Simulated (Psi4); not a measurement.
# BHLYP/def2-TZVP (core potential) run of H3ISi (silane, iodo-)

Aim: the vertical ionisation energy of H3ISi (silane, iodo-) at BHLYP/def2-TZVP (core potential), from 2 runs. The job is set up through a QCSchema input.

Program for the calculation: Psi4 1.11.

## Step 1: The system as given

The species is H3ISi (5 atoms), typed as a singlet with charge 0. SMILES: `[SiH3]I`. The shape is that of a PBE0-D4/def2-TZVP optimisation.

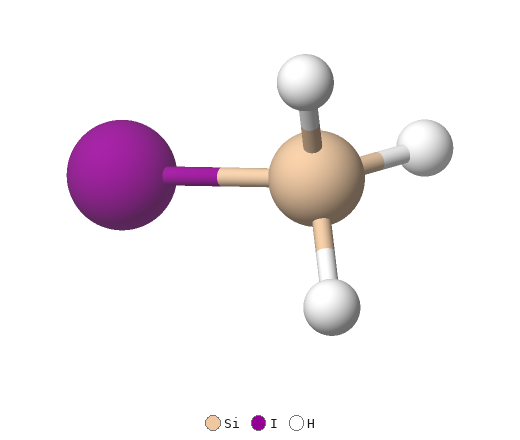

The structure, seen from a chosen angle (silicon light orange, iodine purple, hydrogen white).

## Step 2: Energy and forces at BHLYP/def2-TZVP (core potential)

The input, job.json:

```json
{
 "schema_name": "qcschema_input",
 "schema_version": 1,
 "molecule": {
  "schema_name": "qcschema_molecule",
  "schema_version": 2,
  "symbols": ["Si", "I", "H", "H", "H"],
  "geometry": [-0.31293865, 0.13095802, -0.14607583, 3.60503053, -1.74478413, 1.39423993, -2.16260258, 0.16818563, 1.95378784, -1.26857315, -1.42806603, -2.26464779, 0.23338118, 2.7344337, -1.01534985],
  "molecular_charge": 0,
  "molecular_multiplicity": 1,
  "fix_symmetry": "c1"
 },
 "driver": "gradient",
 "model": {
  "method": "bhhlyp",
  "basis": "def2-TZVP"
 },
 "keywords": {
  "puream": true,
  "e_convergence": 1e-09,
  "d_convergence": 1e-08,
  "scf_type": "pk",
  "dft_radial_points": 99,
  "dft_spherical_points": 590
 }
}
```

Run with:

```console
$ psi4 --qcschema job.json -n 1 --memory 1600MB
```

stdout, shortened:

```text
[...]
                   'protocols': {'error_correction': {'default_policy': True, 'policies': None},
                                 'native_files': 'none',
[...]
    !!!  WARNING: ECP capability is in beta. Please check occupations closely.  !!!
[...]
  Running in c1 symmetry.
[...]
  Nuclear repulsion =  103.891267759660039
[...]
  Multiplicity = 1
[...]
  Nalpha       = 21
  Nbeta        = 21
[...]
    Number of basis functions: 105
[...]
   @RKS iter   1:  -588.80887712153230   -2.64499e+00   6.75957e-03 ADIIS/DIIS
[...]
   @RKS iter  10:  -588.99318734069652   -1.29603e-11   4.98254e-09 DIIS
[...]
    Orbital Energies [Eh]
    ---------------------
    Doubly Occupied:
       1A    -67.175560     2A     -7.185917     3A     -5.640482
       4A     -5.143615     5A     -5.136501     6A     -5.136501
       7A     -3.905511     8A     -3.903064     9A     -3.903064
      10A     -2.059434    11A     -2.056416    12A     -2.056416
      13A     -2.049668    14A     -2.049668    15A     -0.789313
      16A     -0.620225    17A     -0.435564    18A     -0.435560
      19A     -0.391069    20A     -0.319254    21A     -0.319253
[...]
  @RKS Final Energy:  -588.99318734069652
   => Energetics <=
    Nuclear Repulsion Energy =            103.8912677596600389
    One-Electron Energy =               -1128.0449426524628507
    Two-Electron Energy =                 458.0892420407845975
    DFT Exchange-Correlation Energy =     -22.9287544886780807
    Empirical Dispersion Energy =           0.0000000000000000
    VV10 Nonlocal Energy =                  0.0000000000000000
    Total Energy =                       -588.9931873406964087
[...]
 Multipole Moments:
 ------------------------------------------------------------------------------------
     Multipole            Electronic (a.u.)      Nuclear  (a.u.)        Total (a.u.)
 ------------------------------------------------------------------------------------
 L = 1.  Multiply by 2.5417464519 to convert [e a0] to [Debye]
 Dipole X            :         35.5342505          -35.9529848           -0.4187344
 Dipole Y            :        -17.0123148           17.2127590            0.2004442
 Dipole Z            :         13.9698805          -14.1345210           -0.1646405
 Magnitude           :                                                    0.4925676
[...]
  -Total Gradient:
     Atom            X                  Y                   Z
    ------   -----------------  -----------------  -----------------
       1        0.005256009056    -0.002523427240     0.002065573052
       2       -0.001022399480     0.000491534009    -0.000401106617
       3       -0.003494973284     0.000061557637     0.004002466832
       4       -0.001797904079    -0.002976400784    -0.004022135639
       5        0.001062880036     0.004944867523    -0.001643323510
[...]
```

The result, in JSON:

```text
{
 "driver": "gradient",
 "model": {
  "method": "bhhlyp",
  "basis": "def2-TZVP"
 },
 "success": true,
 "return_result": [0.00525600905584118, -0.002523427240173407, 0.0020655730520000104, -0.0010223994802756597, 0.0004915340086983078, -0.00040110661712694506, -0.0034949732841577166, 6.15576365162252e-05, 0.0040024668321978485, -0.0017979040785392822, -0.0029764007841261084, -0.004022135639021693, 0.0010628800360803596, 0.004944867523095017, -0.001643323509954709],
 "properties": {
  "calcinfo_nbasis": 105,
  "calcinfo_nmo": 105,
  "calcinfo_nalpha": 21,
  "calcinfo_nbeta": 21,
  "calcinfo_natom": 5,
  "nuclear_repulsion_energy": 103.89126775966004,
  "return_energy": -588.9931873406965,
  "return_gradient": [0.00525600905584118, -0.002523427240173407, 0.0020655730520000104, -0.0010223994802756597, 0.0004915340086983078, -0.00040110661712694506, -0.0034949732841577166, 6.15576365162252e-05, 0.0040024668321978485, -0.0017979040785392822, -0.0029764007841261084, -0.004022135639021693, 0.0010628800360803596, 0.004944867523095017, -0.001643323509954709],
  "scf_one_electron_energy": -1128.0449426524629,
  "scf_two_electron_energy": 458.0892420407846,
  "scf_xc_energy": -22.92875448867808,
  "scf_dipole_moment": [-0.418734354807917, 0.20044420314194866, -0.16464045501185964],
  "scf_total_energy": -588.9931873406965,
  "scf_total_gradient": [0.00525600905584118, -0.002523427240173407, 0.0020655730520000104, -0.0010223994802756597, 0.0004915340086983078, -0.00040110661712694506, -0.0034949732841577166, 6.15576365162252e-05, 0.0040024668321978485, -0.0017979040785392822, -0.0029764007841261084, -0.004022135639021693, 0.0010628800360803596, 0.004944867523095017, -0.001643323509954709],
  "scf_iterations": 10
 }
}
```

Wall time 43 s (1 thread of Intel Xeon Platinum 8488C (Sapphire Rapids), shared host); peak memory 0.63 GiB.

## Step 3: The doublet cation

The input, input.json:

```json
{
  "schema_name": "qcschema_input",
  "schema_version": 1,
  "molecule": {
    "schema_name": "qcschema_molecule",
    "schema_version": 2,
    "symbols": ["Si", "I", "H", "H", "H"],
    "geometry": [-0.31293865, 0.13095802, -0.14607583, 3.60503053, -1.74478413, 1.39423993, -2.16260258, 0.16818563, 1.95378784, -1.26857315, -1.42806603, -2.26464779, 0.23338118, 2.7344337, -1.01534985],
    "molecular_charge": 1,
    "molecular_multiplicity": 2,
    "fix_symmetry": "c1",
    "fix_com": true,
    "fix_orientation": true
  },
  "driver": "gradient",
  "model": {
    "method": "bhhlyp",
    "basis": "def2-TZVP"
  },
  "keywords": {
    "reference": "uks",
    "puream": true,
    "e_convergence": 1e-09,
    "d_convergence": 1e-08,
    "scf_type": "pk",
    "dft_radial_points": 99,
    "dft_spherical_points": 590,
    "maxiter": 200
  }
}
```

Run with:

```console
$ psi4 --qcschema input.json -n 1 --memory 1600MB
```

stdout, shortened:

```text
[...]
                   'protocols': {'error_correction': {'default_policy': True, 'policies': None},
                                 'native_files': 'none',
[...]
    !!!  WARNING: ECP capability is in beta. Please check occupations closely.  !!!
[...]
  Running in c1 symmetry.
[...]
  Nuclear repulsion =  103.891267759660039
[...]
  Multiplicity = 2
[...]
  Nalpha       = 21
  Nbeta        = 20
[...]
    Number of basis functions: 105
[...]
   @UKS iter   1:  -588.53821924874273   -2.37424e+00   5.30828e-03 ADIIS/DIIS
[...]
   @UKS iter  14:  -588.62802825278857   -3.63798e-12   6.80267e-09 DIIS
[...]
   @S^2 Observed:                7.547293143E-01
[...]
  @UKS Final Energy:  -588.62802825278857
   => Energetics <=
    Nuclear Repulsion Energy =            103.8912677596600389
    One-Electron Energy =               -1117.2594664349176128
    Two-Electron Energy =                 447.5178740832419066
    DFT Exchange-Correlation Energy =     -22.7777036607730139
    Empirical Dispersion Energy =           0.0000000000000000
    VV10 Nonlocal Energy =                  0.0000000000000000
    Total Energy =                       -588.6280282527885674
[...]
 Multipole Moments:
 ------------------------------------------------------------------------------------
     Multipole            Electronic (a.u.)      Nuclear  (a.u.)        Total (a.u.)
 ------------------------------------------------------------------------------------
 L = 1.  Multiply by 2.5417464519 to convert [e a0] to [Debye]
 Dipole X            :        -80.4979712           82.5468276            2.0488564
 Dipole Y            :         39.2947153          -40.3116377           -1.0169224
 Dipole Z            :        -30.6662044           31.4847268            0.8185225
 Magnitude           :                                                    2.4293873
[...]
  -Total Gradient:
     Atom            X                  Y                   Z
    ------   -----------------  -----------------  -----------------
       1        0.041380197943    -0.023245625701     0.023514516886
       2       -0.017122663763     0.009171152721    -0.008785854067
       3       -0.010127355467     0.004785154704    -0.003110237726
       4       -0.008255281924     0.001884239353    -0.006637454102
       5       -0.005871375412     0.007403184068    -0.004979513089
[...]
```

The result, in JSON:

```text
{
 "driver": "gradient",
 "model": {
  "method": "bhhlyp",
  "basis": "def2-TZVP"
 },
 "success": true,
 "return_result": [0.04138019794340826, -0.023245625701276654, 0.02351451688604033, -0.01712266376323978, 0.009171152721061403, -0.008785854066841299, -0.010127355467020996, 0.004785154703664185, -0.003110237725927313, -0.008255281924330025, 0.001884239353081671, -0.006637454102421517, -0.005871375411714766, 0.007403184068303828, -0.004979513089222735],
 "properties": {
  "calcinfo_nbasis": 105,
  "calcinfo_nmo": 105,
  "calcinfo_nalpha": 21,
  "calcinfo_nbeta": 20,
  "calcinfo_natom": 5,
  "nuclear_repulsion_energy": 103.89126775966004,
  "return_energy": -588.6280282527886,
  "return_gradient": [0.04138019794340826, -0.023245625701276654, 0.02351451688604033, -0.01712266376323978, 0.009171152721061403, -0.008785854066841299, -0.010127355467020996, 0.004785154703664185, -0.003110237725927313, -0.008255281924330025, 0.001884239353081671, -0.006637454102421517, -0.005871375411714766, 0.007403184068303828, -0.004979513089222735],
  "scf_one_electron_energy": -1117.2594664349176,
  "scf_two_electron_energy": 447.5178740832419,
  "scf_xc_energy": -22.777703660773014,
  "scf_dipole_moment": [2.0488563644920674, -1.0169223501010691, 0.8185224660091066],
  "scf_total_energy": -588.6280282527886,
  "scf_total_gradient": [0.04138019794340826, -0.023245625701276654, 0.02351451688604033, -0.01712266376323978, 0.009171152721061403, -0.008785854066841299, -0.010127355467020996, 0.004785154703664185, -0.003110237725927313, -0.008255281924330025, 0.001884239353081671, -0.006637454102421517, -0.005871375411714766, 0.007403184068303828, -0.004979513089222735],
  "scf_iterations": 14
 }
}
```

Run time: 51 s. Hardware: 1 thread of Intel Xeon Platinum 8488C (Sapphire Rapids), shared host; peak memory 0.63 GiB.

## Step 4: Summary of results

At BHLYP/def2-TZVP (core potential):

| quantity | value |
| --- | --- |
| singlet H3ISi: total energy | -588.99319 Eh |
| singlet H3ISi: dipole moment | 1.25 D |
| singlet H3ISi: HOMO energy | -8.69 eV |
| singlet H3ISi: LUMO energy | 0.10 eV |
| singlet H3ISi: HOMO–LUMO gap | 8.79 eV |
| singlet H3ISi: largest force on an atom | 0.318 eV/Å |
| doublet cation: total energy | -588.62803 Eh |
| doublet cation: HOMO energy (highest over α and β) | -15.40 eV |
| doublet cation: LUMO energy (lowest over α and β) | -11.23 eV |
| doublet cation: ⟨S²⟩ | 0.755 |
| doublet cation: largest force on an atom | 2.724 eV/Å |
| vertical ionisation energy (to the doublet cation) | 9.936 eV |

In words: Removing an electron at fixed nuclei costs 9.94 eV (229 kcal/mol). The largest force (singlet H3ISi) is 0.32 eV/Å: the shape isn't a stationary point for this species at this level. −ε(HOMO) before ionisation, 8.69 eV, is 1.25 eV below this ionisation energy.
